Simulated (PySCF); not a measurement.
**CAM-B3LYP/ANO-RCC-VDZ (sfX2C) run of C2H4F2 (1,2-difluoroethane)**

What is the vertical singlet–triplet gap of C2H4F2 (1,2-difluoroethane) at CAM-B3LYP/ANO-RCC-VDZ (sfX2C)? The job is set up through a Python script.

The calculation is run with PySCF 2.14.0.

1 further run of the same task is left out (it didn't finish).

## (1) The molecule

C2H4F2: 8 atoms, total charge 0, spin state singlet. As SMILES, `FCCF`. The coordinates come from a PBE0-D4/def2-TZVP relaxation. This is one conformer, not always the lowest.

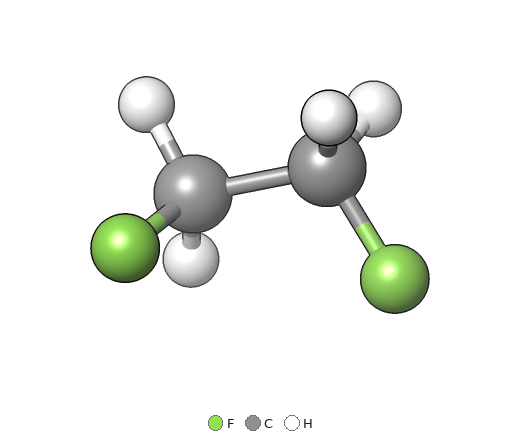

Viewed from a chosen angle; fluorine green, carbon grey, hydrogen white.

## (2) The energy at CAM-B3LYP/ANO-RCC-VDZ (sfX2C)

File start.xyz:

```xyz
8

F     -1.312370     0.775570     0.874010
C     -0.115750     0.716060     0.193200
C      0.217900    -0.696080    -0.177380
F     -0.618130    -1.153280    -1.172850
H     -0.201180     1.337840    -0.702830
H      0.670250     1.117960     0.841860
H      1.248900    -0.742470    -0.544780
H      0.110390    -1.355610     0.688780
```

File run.py:

```python
from pyscf import gto, dft

molecule = gto.M(
    atom='start.xyz',
    verbose=3,
    spin=0,
    basis='ano-rcc-vdz',
    max_memory=1860,
)

calc0 = dft.RKS(molecule)
calc0.xc = 'cam-b3lyp'
calc0 = calc0.sfx2c1e()
calc0.grids.level = 4
calc0.conv_tol = 1e-10
calc0.kernel()
if not calc0.converged:
    calc0 = calc0.newton().run(calc0.mo_coeff, calc0.mo_occ)

e_final = calc0.e_tot
print('E(%s) = %.9f' % ('CAM-B3LYP', e_final))
```

Run with:

```console
$ OMP_NUM_THREADS=1 python run.py
```

Log:

```text
converged SCF energy = -278.448159313607
E(CAM-B3LYP) = -278.448159314
```

Wall time 21 s (1 thread of Intel Xeon 6975P-C (Granite Rapids), shared host); peak memory 0.28 GiB.

## (3) The triplet at the same level

File input.xyz:

```xyz
8
C2H4F2
F     -1.312370     0.775570     0.874010
C     -0.115750     0.716060     0.193200
C      0.217900    -0.696080    -0.177380
F     -0.618130    -1.153280    -1.172850
H     -0.201180     1.337840    -0.702830
H      0.670250     1.117960     0.841860
H      1.248900    -0.742470    -0.544780
H      0.110390    -1.355610     0.688780
```

File input.py:

```python
from pyscf import gto, dft

molecule = gto.M(
    atom='input.xyz',
    max_memory=1860,
    basis='ano-rcc-vdz',
    spin=2,
    verbose=3,
)

mf = dft.UKS(molecule, xc='cam-b3lyp')
mf = mf.x2c()
mf.grids.level = 4
mf.conv_tol = 1e-10
mf.kernel()
if not mf.converged:
    mf = mf.newton().run(mf.mo_coeff, mf.mo_occ)

energy = mf.e_tot
print('Final energy', energy)
```

Run with:

```console
$ OMP_NUM_THREADS=1 python input.py
```

Log:

```text
WARN: HOMO 0.0243241696809848 >= LUMO -0.367760069929425

WARN: HOMO -0.137069895268238 >= LUMO -0.353698897689888

WARN: HOMO -0.111392353998019 >= LUMO -0.35494478341958

WARN: HOMO -0.104752389087107 >= LUMO -0.321297840648415

WARN: HOMO -0.104740537098761 >= LUMO -0.321241356291543

WARN: HOMO -0.104246493801464 >= LUMO -0.320562844374264

WARN: HOMO -0.10419994699524 >= LUMO -0.319344555506238

WARN: HOMO -0.104096685946633 >= LUMO -0.317151239355693

WARN: HOMO -0.104465948421199 >= LUMO -0.313745853922488

WARN: HOMO -0.104465248838868 >= LUMO -0.314183069224117

WARN: HOMO -0.104420990945338 >= LUMO -0.314991760021706

WARN: HOMO -0.104479196290796 >= LUMO -0.315660565526735

WARN: HOMO -0.104571035250691 >= LUMO -0.315380690418485

WARN: HOMO -0.104547729642603 >= LUMO -0.316336470647669

WARN: HOMO -0.104590448784587 >= LUMO -0.316160226696039

WARN: HOMO -0.104599150892038 >= LUMO -0.316126438504666

WARN: HOMO -0.104599325130229 >= LUMO -0.316160788548663

WARN: HOMO -0.104599598146464 >= LUMO -0.316164380112299

WARN: HOMO -0.104599514477415 >= LUMO -0.31616445734194

WARN: HOMO -0.104599473175952 >= LUMO -0.316164555720298

converged SCF energy = -278.113909717586  <S^2> = 2.0038768  2S+1 = 3.0025834
Final energy -278.11390971758635
```

Run time: 44 s. Hardware: 1 thread of Intel Xeon 6975P-C (Granite Rapids), shared host; peak memory 0.29 GiB.

## (4) Summary of results

At CAM-B3LYP/ANO-RCC-VDZ (sfX2C):

| quantity | value |
| --- | --- |
| singlet: total energy | -278.44816 Eh |
| singlet: dipole moment | 3.52 D |
| singlet: HOMO energy | -11.33 eV |
| singlet: LUMO energy | 0.81 eV |
| singlet: HOMO–LUMO gap | 12.13 eV |
| triplet: total energy | -278.11391 Eh |
| triplet: dipole moment | 1.04 D |
| triplet: HOMO energy (highest over α and β) | -2.85 eV |
| triplet: ⟨S²⟩ | 2.004 |
| vertical energy of the triplet above the singlet | 9.095 eV |

What this shows: At this shape the triplet lies 9.10 eV (210 kcal/mol) above the singlet. Mulliken charges (singlet) run from -0.31 on F1 to +0.14 on C2; they depend strongly on the basis.
